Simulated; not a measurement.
**Si2NH6Cl (SMILES N[SiH]([SiH3])Cl): methods side by side**

Si2NH6Cl: 10 atoms, total charge 0, spin state singlet. SMILES: `N[SiH]([SiH3])Cl`. Geometry: relaxed at PBE0-D4/def2-TZVP. This is one conformer, not always the lowest.

Each level gives the electronic atomisation energy (eV). The values are calculated. Electronic energies at fixed atoms, without zero-point motion or spin-orbit coupling.

```json
{"level": "HF/6-31G* (spherical functions)", "kind": "Hartree–Fock", "program": "unnamed code", "value (eV)": "22.88", "CPU time (all runs)": "3.2 s"}
{"level": "BLYP/6-31G* (spherical functions)", "kind": "GGA", "program": "unnamed code", "value (eV)": "31.03", "CPU time (all runs)": "11 s"}
{"level": "revPBE/6-31G* (spherical functions)", "kind": "GGA", "program": "unnamed code", "value (eV)": "30.66", "CPU time (all runs)": "10 s"}
{"level": "r2SCAN/6-31G* (spherical functions)", "kind": "meta-GGA", "program": "unnamed code", "value (eV)": "31.62", "CPU time (all runs)": "27 s"}
{"level": "PBE0/6-31G* (spherical functions)", "kind": "global hybrid", "program": "unnamed code", "value (eV)": "31.33", "CPU time (all runs)": "12 s"}
{"level": "HSE06/6-31G* (spherical functions)", "kind": "range-separated hybrid", "program": "unnamed code", "value (eV)": "31.36", "CPU time (all runs)": "14 s"}
{"level": "B2PLYP/6-31G* (spherical functions)", "kind": "double hybrid", "program": "unnamed code", "value (eV)": "30.41", "CPU time (all runs)": "17 s"}
{"level": "PBE-QIDH/6-31G* (spherical functions)", "kind": "double hybrid", "program": "unnamed code", "value (eV)": "30.32", "CPU time (all runs)": "16 s"}
{"level": "RPA@PBE/6-31G* (spherical functions)", "kind": "RPA", "program": "unnamed code", "value (eV)": "27.58", "CPU time (all runs)": "16 s"}
{"level": "MP2/6-31G* (spherical functions)", "kind": "perturbation theory", "program": "unnamed code", "value (eV)": "28.14", "CPU time (all runs)": "3.7 s"}
```

Correlated wave functions underbind in double-zeta sets. The values span 22.88 to 31.62 eV. In so small a basis fixed costs decide the times, and correlated methods can beat functionals. CPU times are rough (shared hosts).

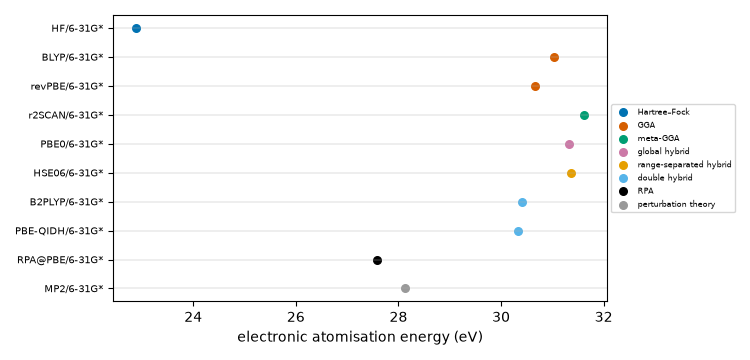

The values of the table, level by level.

Hardware for the timed runs behind this: one thread of Arm Neoverse V1. The machines were shared with other jobs. The program was a development build.
